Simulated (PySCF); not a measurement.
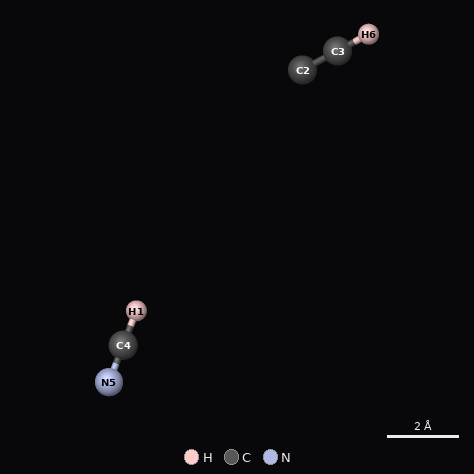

The picture comes from a calculation with PySCF.

Atoms carry their numbers in the input. The species is neutral and a spin doublet. Geometry: start.

List the bonds and their lengths.

```csv
bond,length (Å)
H1–C4,1.059
C2–C3,1.192
C3–H6,1.059
C4–N5,1.138
```

The PBE0-D4/def2-SVP run behind this (6 atoms in its input) needed 83 s of wall time on 4 threads of virtual AMD Turin. The host was shared with other jobs.
